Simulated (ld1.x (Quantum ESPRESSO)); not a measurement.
# An ultrasoft potential for Ti, from input to tests

Aim: build the potential from the settings below, then test how well it stands in for the atom: other configurations, scattering, ghost states and the plane-wave cutoff that it needs.

Method: ld1.x (Quantum ESPRESSO) 7.5, PBE, scalar-relativistic.

## (1) The atom and the settings

The settings as typed:

- element: titanium (Ti, Z = 22)
- type: ultrasoft
- frozen core: [Ar]
- valence charge: 4
- reference configuration: 3d2.5 4s1.5 4p0
- partial waves: 4s (bound): rcut 2.60, rcutus 3.20 bohr; 4s channel at 0.4 Ry: rcut 2.60, rcutus 3.20 bohr; 4p (bound, empty): rcut 2.75, rcutus 3.60 bohr; 4p channel at 1.5 Ry: rcut 2.75, rcutus 3.60 bohr; 3d (bound): rcut 2.35, rcutus 2.50 bohr; 3d channel at 1.1 Ry: rcut 2.35, rcutus 2.50 bohr
- local potential: all-electron potential smoothed inside 2.70 bohr (lloc = -1)
- core correction: a·sin(br)/r model core, default radius (core density twice the valence density)
- augmentation charge: built from norm-conserving waves at rcut, not smoothed further

## (2) Generating the potential

The input, Ti.in:

```
 &input
   title='Ti', zed=22., rel=1, dft='PBE', iswitch=3,
   config='[Ar] 3d2.5 4s1.5 4p0',
   nld=3, rlderiv=3.90, eminld=-2.0, emaxld=5.0, deld=0.02
 /
 &inputp
   pseudotype=3, tm=.true., lloc=-1, rcloc=2.70,
   nlcc=.true.,
   file_pseudopw='Ti.UPF', file_wfcaegen='ae.wfc', file_wfcncgen='nc.wfc', file_beta='beta', file_chi='chi', file_wfcusgen='us.wfc'
 /
6
4S  1  0   1.50   0.00  2.60  3.20  0.0
4S  1  0   0.00   0.40  2.60  3.20  0.0
4P  2  1   0.00   0.00  2.75  3.60  0.0
4P  2  1   0.00   1.50  2.75  3.60  0.0
3D  3  2   2.50   0.00  2.35  2.50  0.0
3D  3  2   0.00   1.10  2.35  2.50  0.0
 &test
   configts(1)='3d2.5 4s1.5 4p0'
 /
```

Command:

```sh
$ ld1.x < Ti.in > Ti.out
```

What the program wrote to Ti.out (without the banner and most projector matrices):

```text
     Program LD1 v.7.5
     --------------------------- All-electron run ----------------------------

     Ti
     scalar relativistic calculation

     atomic number is 22.00
     dft =PBE   lsd =0 sic =0 latt =0  beta=0.20 tr2=1.0E-14
     Exchange-correlation= PBE
                           (   1   4   3   4   0   0   0)
     mesh =1177 r(mesh) = 100.37945 a.u. xmin = -7.00 dx = 0.01250
     1 Ry =  13.60569312 eV, c = 137.03599908

     n l     nl                  e(Ry)          e(Ha)          e(eV)
     1 0     1S 1( 2.00)      -357.7203      -178.8602     -4867.0327
     2 0     2S 1( 2.00)       -39.3041       -19.6521      -534.7601
     2 1     2P 1( 6.00)       -32.4947       -16.2473      -442.1127
     3 0     3S 1( 2.00)        -4.4641        -2.2321       -60.7373
     3 1     3P 1( 6.00)        -2.7234        -1.3617       -37.0535
     3 2     3D 1( 2.50)        -0.2121        -0.1061        -2.8864
     4 0     4S 1( 1.50)        -0.2971        -0.1485        -4.0420
     4 1     4P 1( 0.00)        -0.0924        -0.0462        -1.2569

     final scf error:  4.8E-15 reached in  29 iterations

     Etot =   -1707.105206 Ry,    -853.552603 Ha,  -23226.349556 eV

     Ekin =    1721.460207 Ry,     860.730104 Ha,   23421.659301 eV
     Encl =   -4061.213731 Ry,   -2030.606865 Ha,  -55255.627729 eV
     Eh   =     716.639205 Ry,     358.319603 Ha,    9750.373110 eV
     Exc  =     -83.990887 Ry,     -41.995444 Ha,   -1142.754238 eV

     normalization and overlap integrals

     s(1S/1S) =  1.000000  <r> =   0.0696  <r2> =    0.0065  r(max) =   0.0455
     s(2S/2S) =  1.000000  <r> =   0.3249  <r2> =    0.1248  r(max) =   0.2682
     s(2P/2P) =  1.000000  <r> =   0.2899  <r2> =    0.1037  r(max) =   0.2196
     s(3S/3S) =  1.000000  <r> =   1.0105  <r2> =    1.1791  r(max) =   0.8685
     s(3P/3P) =  1.000000  <r> =   1.0931  <r2> =    1.4110  r(max) =   0.9016
     s(3D/3D) =  1.000000  <r> =   1.7672  <r2> =    4.4146  r(max) =   0.9965
     s(4S/4S) =  1.000000  <r> =   3.6376  <r2> =   15.3188  r(max) =   2.9935
     s(4P/4P) =  1.000000  <r> =   5.1647  <r2> =   31.5925  r(max) =   3.9907

     ------------------------ End of All-electron run ------------------------

     --------------------- Generating US pseudopotential ---------------------

      Generating local potential from pseudized AE potential:
      Matching radius rcloc =   2.7000

      Local pseudo, rcloc= 2.675 Estimated cut-off energy=     3.34 Ry

      Computing core charge for nlcc:

       r > 1.68 : true rho core
       r < 1.68 : rho core = a sin(br)/r    a=   2.73  b=   1.59

      Integrated core pseudo-charge :   3.80

      Wfc   4S  rcut= 2.609  Using Troullier-Martins method
      Wfc-us  4S rcutus= 3.187  Estimated cut-off energy=     4.46 Ry

      Wfc   4S  rcut= 2.609  Using Troullier-Martins method
      Wfc-us  4S rcutus= 3.187  Estimated cut-off energy=     6.00 Ry

      Wfc   4P  rcut= 2.743  Using Troullier-Martins method
      Wfc-us  4P rcutus= 3.611  Estimated cut-off energy=     5.64 Ry

      Wfc   4P  rcut= 2.743  Using Troullier-Martins method
      Wfc-us  4P rcutus= 3.611  Estimated cut-off energy=    10.81 Ry

      Wfc   3D  rcut= 2.361  Using Troullier-Martins method
      Wfc-us  3D rcutus= 2.482  Estimated cut-off energy=    18.79 Ry

      Wfc   3D  rcut= 2.361  Using Troullier-Martins method
      Wfc-us  3D rcutus= 2.482  Estimated cut-off energy=    16.03 Ry

     ------------------- End of pseudopotential generation -------------------

     [... the all-electron block is printed once more ...]


     Computing logarithmic derivative in   3.91661
     Computing logarithmic derivative in   3.91661
     Computing the partial wave expansion
     R is outside the sphere for l=    0 j= 0.00
     R is outside the sphere for l=    0 j= 0.00
     R is outside the sphere for l=    1 j= 0.00
     R is outside the sphere for l=    1 j= 0.00
     R is outside the sphere for l=    2 j= 0.00
     R is outside the sphere for l=    2 j= 0.00

     ---------------------- Testing the pseudopotential ----------------------

     Ti
     scalar relativistic calculation

     atomic number is 22.00   valence charge is  4.00
     dft =PBE   lsd =0 sic =0 latt =0  beta=0.20 tr2=1.0E-14
     mesh =1177 r(mesh) = 100.37945 xmin = -7.00 dx = 0.01250

     n l     nl             e AE (Ry)        e PS (Ry)    De AE-PS (Ry)
     3 2     3D   1( 2.50)       -0.21215       -0.21215        0.00000
     1 0     4S   1( 1.50)       -0.29708       -0.29708        0.00000
     2 1     4P   1( 0.00)       -0.09238       -0.09238        0.00000

     eps = 7.3E-16  iter =  4

     Etot =   -1707.105206 Ry,    -853.552603 Ha,  -23226.349556 eV
     Etotps =   -10.090758 Ry,      -5.045379 Ha,    -137.291752 eV

     Ekin =       3.448653 Ry,       1.724327 Ha,      46.921318 eV
     Encl =     -14.825896 Ry,      -7.412948 Ha,    -201.716598 eV
     Ehrt =       6.053783 Ry,       3.026891 Ha,      82.365912 eV
     Ecxc =      -6.373317 Ry,      -3.186658 Ha,     -86.713390 eV
     (Ecc =      -3.360529 Ry,      -1.680265 Ha,     -45.722330 eV)
     Epseu=       1.606019 Ry,       0.803010 Ha,      21.851006 eV

     ---------------------- End of pseudopotential test ----------------------
```

Wall time 1.5 s (1 thread of Neoverse-V1, shared host). (Generation and the later configuration tests together.)

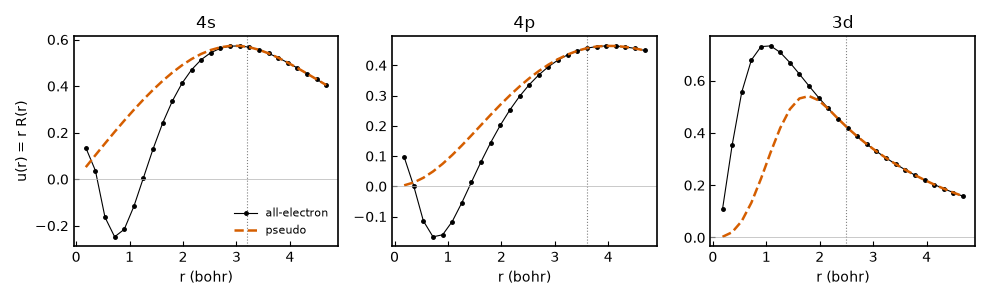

Bound waves of the atom and their pseudo partners (4s, 4p, 3d), with the matching radii dotted. The curves join 26 sampled radii, too few to resolve the innermost nodes.

## (3) Configuration tests

The input, Ti.test.in:

```
 &input
   title='Ti', zed=22., rel=1, dft='PBE', iswitch=2,
   config='[Ar] 3d2.5 4s1.5 4p0'
 /
 &test
   file_pseudo='Ti.UPF', nconf=8,
   configts(1)='3d2.5 4s1.5 4p0',
   configts(2)='3d2 4s2 4p0',
   configts(3)='3d2 4s1 4p0',
   configts(4)='3d2 4s0 4p0',
   configts(5)='3d3 4s1 4p0',
   configts(6)='3d2 4s1.5 4p0',
   configts(7)='3d2 4s1 4p1',
   configts(8)='3d3 4s0 4p0'
 /
```

Command:

```sh
$ ld1.x < Ti.test.in > Ti.test.out
```

Ti.test.out, the pseudopotential blocks:

```text
     ---------------------- Testing the pseudopotential ----------------------

     Ti
     scalar relativistic calculation

     atomic number is 22.00   valence charge is  4.00
     dft =PBE   lsd =0 sic =0 latt =0  beta=0.20 tr2=1.0E-14
     mesh =1177 r(mesh) = 100.37945 xmin = -7.00 dx = 0.01250

     n l     nl             e AE (Ry)        e PS (Ry)    De AE-PS (Ry)
     3 2     3D   1( 2.50)       -0.21215       -0.21215        0.00000
     1 0     4S   1( 1.50)       -0.29708       -0.29708        0.00000
     2 1     4P   1( 0.00)       -0.09238       -0.09238        0.00000

     eps = 7.3E-16  iter =  4

     Etot =   -1707.105206 Ry,    -853.552603 Ha,  -23226.349556 eV
     Etotps =   -10.090758 Ry,      -5.045379 Ha,    -137.291752 eV

     Ekin =       3.448653 Ry,       1.724327 Ha,      46.921318 eV
     Encl =     -14.825896 Ry,      -7.412948 Ha,    -201.716598 eV
     Ehrt =       6.053783 Ry,       3.026891 Ha,      82.365912 eV
     Ecxc =      -6.373317 Ry,      -3.186658 Ha,     -86.713390 eV
     (Ecc =      -3.360529 Ry,      -1.680265 Ha,     -45.722330 eV)
     Epseu=       1.606019 Ry,       0.803010 Ha,      21.851006 eV

     ---------------------- End of pseudopotential test ----------------------

     ---------------------- Testing the pseudopotential ----------------------

     Ti
     scalar relativistic calculation

     atomic number is 22.00   valence charge is  4.00
     dft =PBE   lsd =0 sic =0 latt =0  beta=0.20 tr2=1.0E-14
     mesh =1177 r(mesh) = 100.37945 xmin = -7.00 dx = 0.01250

     n l     nl             e AE (Ry)        e PS (Ry)    De AE-PS (Ry)
     3 2     3D   1( 2.00)       -0.31302       -0.33320        0.02018  !
     1 0     4S   1( 2.00)       -0.32830       -0.32944        0.00114
     2 1     4P   1( 0.00)       -0.10777       -0.10675       -0.00102

     eps = 1.5E-15  iter = 10

     Etot =   -1707.131133 Ry,    -853.565567 Ha,  -23226.702321 eV
     Etotps =   -10.111861 Ry,      -5.055931 Ha,    -137.578879 eV
     dEtot_ae =      -0.025928 Ry
     dEtot_ps =      -0.021103 Ry,   Delta E=      -0.004824 Ry

     Ekin =       3.036552 Ry,       1.518276 Ha,      41.314397 eV
     Encl =     -14.261001 Ry,      -7.130500 Ha,    -194.030798 eV
     Ehrt =       5.726094 Ry,       2.863047 Ha,      77.907473 eV
     Ecxc =      -6.172724 Ry,      -3.086362 Ha,     -83.984182 eV
     (Ecc =      -3.360529 Ry,      -1.680265 Ha,     -45.722330 eV)
     Epseu=       1.559217 Ry,       0.779609 Ha,      21.214232 eV

     ---------------------- End of pseudopotential test ----------------------

     ---------------------- Testing the pseudopotential ----------------------

     Ti
     scalar relativistic calculation

     atomic number is 22.00   valence charge is  4.00
     dft =PBE   lsd =0 sic =0 latt =0  beta=0.20 tr2=1.0E-14
     mesh =1177 r(mesh) = 100.37945 xmin = -7.00 dx = 0.01250

     n l     nl             e AE (Ry)        e PS (Ry)    De AE-PS (Ry)
     3 2     3D   1( 2.00)       -0.83550       -0.86504        0.02954  !
     1 0     4S   1( 1.00)       -0.76075       -0.76651        0.00575  !
     2 1     4P   1( 0.00)       -0.48549       -0.48737        0.00188

     eps = 2.7E-15  iter =  9

     Etot =   -1706.591160 Ry,    -853.295580 Ha,  -23219.355616 eV
     Etotps =    -9.568773 Ry,      -4.784387 Ha,    -130.189791 eV
     dEtot_ae =       0.514045 Ry
     dEtot_ps =       0.521985 Ry,   Delta E=      -0.007939 Ry

     Ekin =       2.986664 Ry,       1.493332 Ha,      40.635632 eV
     Encl =     -12.059903 Ry,      -6.029952 Ha,    -164.083342 eV
     Ehrt =       3.910881 Ry,       1.955441 Ha,      53.210251 eV
     Ecxc =      -5.841363 Ry,      -2.920681 Ha,     -79.475788 eV
     (Ecc =      -3.360529 Ry,      -1.680265 Ha,     -45.722330 eV)
     Epseu=       1.434948 Ry,       0.717474 Ha,      19.523457 eV

     ---------------------- End of pseudopotential test ----------------------

     ---------------------- Testing the pseudopotential ----------------------

     Ti
     scalar relativistic calculation

     atomic number is 22.00   valence charge is  4.00
     dft =PBE   lsd =0 sic =0 latt =0  beta=0.20 tr2=1.0E-14
     mesh =1177 r(mesh) = 100.37945 xmin = -7.00 dx = 0.01250

     n l     nl             e AE (Ry)        e PS (Ry)    De AE-PS (Ry)
     3 2     3D   1( 2.00)       -1.44648       -1.49389        0.04741  !
     1 0     4S   1( 0.00)       -1.24186       -1.25856        0.01670  !
     2 1     4P   1( 0.00)       -0.91224       -0.92370        0.01146  !

     eps = 1.4E-16  iter =  7

     Etot =   -1705.593615 Ry,    -852.796807 Ha,  -23205.783315 eV
     Etotps =    -8.560578 Ry,      -4.280289 Ha,    -116.472594 eV
     dEtot_ae =       1.511591 Ry
     dEtot_ps =       1.530180 Ry,   Delta E=      -0.018589 Ry

     Ekin =       2.807944 Ry,       1.403972 Ha,      38.204019 eV
     Encl =      -9.426000 Ry,      -4.713000 Ha,    -128.247259 eV
     Ehrt =       2.334086 Ry,       1.167043 Ha,      31.756862 eV
     Ecxc =      -5.473106 Ry,      -2.736553 Ha,     -74.465398 eV
     (Ecc =      -3.360529 Ry,      -1.680265 Ha,     -45.722330 eV)
     Epseu=       1.196498 Ry,       0.598249 Ha,      16.279183 eV

     ---------------------- End of pseudopotential test ----------------------

     ---------------------- Testing the pseudopotential ----------------------

     Ti
     scalar relativistic calculation

     atomic number is 22.00   valence charge is  4.00
     dft =PBE   lsd =0 sic =0 latt =0  beta=0.20 tr2=1.0E-14
     mesh =1177 r(mesh) = 100.37945 xmin = -7.00 dx = 0.01250

     n l     nl             e AE (Ry)        e PS (Ry)    De AE-PS (Ry)
     3 2     3D   1( 3.00)       -0.14076       -0.12755       -0.01321  !
     1 0     4S   1( 1.00)       -0.27407       -0.27645        0.00238
     2 1     4P   1( 0.00)       -0.08211       -0.08516        0.00304

     eps = 5.7E-15  iter = 12

     Etot =   -1707.049855 Ry,    -853.524927 Ha,  -23225.596471 eV
     Etotps =   -10.031159 Ry,      -5.015580 Ha,    -136.480872 eV
     dEtot_ae =       0.055351 Ry
     dEtot_ps =       0.059599 Ry,   Delta E=      -0.004248 Ry

     Ekin =       3.790575 Ry,       1.895287 Ha,      51.573399 eV
     Encl =     -15.240748 Ry,      -7.620374 Ha,    -207.360940 eV
     Ehrt =       6.312959 Ry,       3.156480 Ha,      85.892185 eV
     Ecxc =      -6.529390 Ry,      -3.264695 Ha,     -88.836883 eV
     (Ecc =      -3.360529 Ry,      -1.680265 Ha,     -45.722330 eV)
     Epseu=       1.635445 Ry,       0.817723 Ha,      22.251366 eV

     ---------------------- End of pseudopotential test ----------------------

     ---------------------- Testing the pseudopotential ----------------------

     Ti
     scalar relativistic calculation

     atomic number is 22.00   valence charge is  4.00
     dft =PBE   lsd =0 sic =0 latt =0  beta=0.20 tr2=1.0E-14
     mesh =1177 r(mesh) = 100.37945 xmin = -7.00 dx = 0.01250

     n l     nl             e AE (Ry)        e PS (Ry)    De AE-PS (Ry)
     3 2     3D   1( 2.00)       -0.56216       -0.58614        0.02398  !
     1 0     4S   1( 1.50)       -0.53778       -0.54066        0.00288
     2 1     4P   1( 0.00)       -0.28871       -0.28860       -0.00011

     eps = 9.7E-15  iter =  9

     Etot =   -1706.915276 Ry,    -853.457638 Ha,  -23223.765429 eV
     Etotps =    -9.895015 Ry,      -4.947508 Ha,    -134.628540 eV
     dEtot_ae =       0.189930 Ry
     dEtot_ps =       0.195743 Ry,   Delta E=      -0.005813 Ry

     Ekin =       3.025277 Ry,       1.512638 Ha,      41.160990 eV
     Encl =     -13.217796 Ry,      -6.608898 Ha,    -179.837279 eV
     Ehrt =       4.800691 Ry,       2.400346 Ha,      65.316729 eV
     Ecxc =      -6.013085 Ry,      -3.006543 Ha,     -81.812194 eV
     (Ecc =      -3.360529 Ry,      -1.680265 Ha,     -45.722330 eV)
     Epseu=       1.509898 Ry,       0.754949 Ha,      20.543214 eV

     ---------------------- End of pseudopotential test ----------------------

     ---------------------- Testing the pseudopotential ----------------------

     Ti
     scalar relativistic calculation

     atomic number is 22.00   valence charge is  4.00
     dft =PBE   lsd =0 sic =0 latt =0  beta=0.20 tr2=1.0E-14
     mesh =1177 r(mesh) = 100.37945 xmin = -7.00 dx = 0.01250

     n l     nl             e AE (Ry)        e PS (Ry)    De AE-PS (Ry)
     3 2     3D   1( 2.00)       -0.40319       -0.43024        0.02704  !
     1 0     4S   1( 1.00)       -0.38394       -0.38676        0.00282
     2 1     4P   1( 1.00)       -0.15248       -0.15205       -0.00043

     eps = 3.2E-16  iter = 10

     Etot =   -1706.905068 Ry,    -853.452534 Ha,  -23223.626540 eV
     Etotps =    -9.883088 Ry,      -4.941544 Ha,    -134.466259 eV
     dEtot_ae =       0.200138 Ry
     dEtot_ps =       0.207670 Ry,   Delta E=      -0.007532 Ry

     Ekin =       3.182687 Ry,       1.591344 Ha,      43.302665 eV
     Encl =     -13.828131 Ry,      -6.914066 Ha,    -188.141307 eV
     Ehrt =       5.400853 Ry,       2.700426 Ha,      73.482345 eV
     Ecxc =      -6.082219 Ry,      -3.041110 Ha,     -82.752806 eV
     (Ecc =      -3.360529 Ry,      -1.680265 Ha,     -45.722330 eV)
     Epseu=       1.443722 Ry,       0.721861 Ha,      19.642844 eV

     ---------------------- End of pseudopotential test ----------------------

     ---------------------- Testing the pseudopotential ----------------------

     Ti
     scalar relativistic calculation

     atomic number is 22.00   valence charge is  4.00
     dft =PBE   lsd =0 sic =0 latt =0  beta=0.20 tr2=1.0E-14
     mesh =1177 r(mesh) = 100.37945 xmin = -7.00 dx = 0.01250

     n l     nl             e AE (Ry)        e PS (Ry)    De AE-PS (Ry)
     3 2     3D   1( 3.00)       -0.58982       -0.56893       -0.02089  !
     1 0     4S   1( 0.00)       -0.66089       -0.66052       -0.00037
     2 1     4P   1( 0.00)       -0.41316       -0.41490        0.00174

     eps = 2.9E-16  iter = 11

     Etot =   -1706.587642 Ry,    -853.293821 Ha,  -23219.307744 eV
     Etotps =    -9.567974 Ry,      -4.783987 Ha,    -130.178915 eV
     dEtot_ae =       0.517564 Ry
     dEtot_ps =       0.522784 Ry,   Delta E=      -0.005220 Ry

     Ekin =       3.895269 Ry,       1.947635 Ha,      52.997836 eV
     Encl =     -13.395542 Ry,      -6.697771 Ha,    -182.255638 eV
     Ehrt =       4.727475 Ry,       2.363737 Ha,      64.320570 eV
     Ecxc =      -6.344697 Ry,      -3.172348 Ha,     -86.323998 eV
     (Ecc =      -3.360529 Ry,      -1.680265 Ha,     -45.722330 eV)
     Epseu=       1.549522 Ry,       0.774761 Ha,      21.082315 eV

     ---------------------- End of pseudopotential test ----------------------
```

Energies count from the reference configuration 3d2.5 4s1.5 4p0; the error is all-electron less pseudo.

```tsv
valence configuration	charge	ΔE all-electron (eV)	error AE − PS (meV)
3d2 4s2 4p0	0	-0.353	-66
3d2 4s1 4p0	+1	6.994	-108
3d2 4s0 4p0	+2	20.566	-253
3d3 4s1 4p0	0	0.753	-58
3d2 4s1.5 4p0	+0.5	2.584	-79
3d2 4s1 4p1	0	2.723	-102
3d3 4s0 4p0	+1	7.042	-71
```

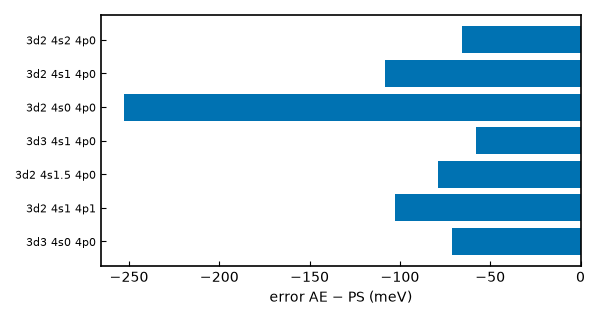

Error of the potential in each test configuration.

## (4) Does it scatter like the atom?

Taken from the files of the generation run. The phase is arctan(r·u′/u) with u = r·R, unwrapped, with energies in Ry. A pole is an energy at which the radial function vanishes at the test radius. The pseudo phase is shifted by a multiple of π to meet the all-electron one at the reference energy. Levels narrower than the energy grid can be missing from the poles. The last column is the largest difference on the grid between −1 and +1 Ry.

```tsv
channel	radius (bohr)	reference (Ry)	poles AE	poles PS	window around the reference with phases within 0.05 rad (Ry)	largest difference near zero (rad)
s	3.92	-0.30	0.26, 3.61	0.26, 3.00, 4.11	below 2.9	0.001
p	3.92	-0.09	0.79, 4.22	0.79, 3.95	below 2.1	0.002
d	3.92	-0.21	-0.15, 1.79	-0.14, 3.36, 4.69	below 0.0	1.423
```

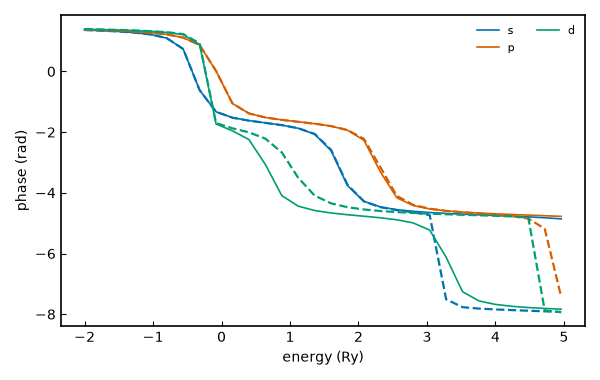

Phases by channel: all-electron solid, pseudo dashed.

## (5) Cutoff and ghost test in a Bessel basis

A separate test, outside the generator: the pseudo-atom's Hamiltonian at the reference potential is diagonalised in spherical Bessel functions j_l(qr) that vanish at 20 bohr, with q² up to the cutoff.

Even at 400 Ry an occupied level stays 258 mRy from its reference, so no cutoffs are read; the levels have long settled, so the basis size isn't the cause: the level found isn't the valence state, or the test fails for this file. The basis also finds a d level at -0.94 Ry, below the valence levels, which may be a ghost. The ghost test is not conclusive.

## (6) Results

```
                                                quantity                      value
                                                 cutoffs             not determined
                                            bound ghosts             not determined
                            largest test error (AE − PS)  -253 meV, for 3d2 4s0 4p0
largest phase difference near zero energy, channels read                  1.423 rad
         lowest eigenvalue of the overlap (Bessel basis)                  0.359 (s)
```

**Reading.** By total energies transferability is poor: the largest error is 253 meV on 20.6 eV, for 3d2 4s0 4p0. Even at 400 Ry an occupied level stays 258 mRy from its reference, so no cutoffs are read; the levels have long settled, so the basis size isn't the cause: the level found isn't the valence state, or the test fails for this file. The basis also finds a d level at -0.94 Ry, below the valence levels, which may be a ghost. Ghosts could not be judged. Of the channels read, d scatters worst near zero energy, by up to 1.42 rad. These are tests on the free atom; a crystal test is still owed.
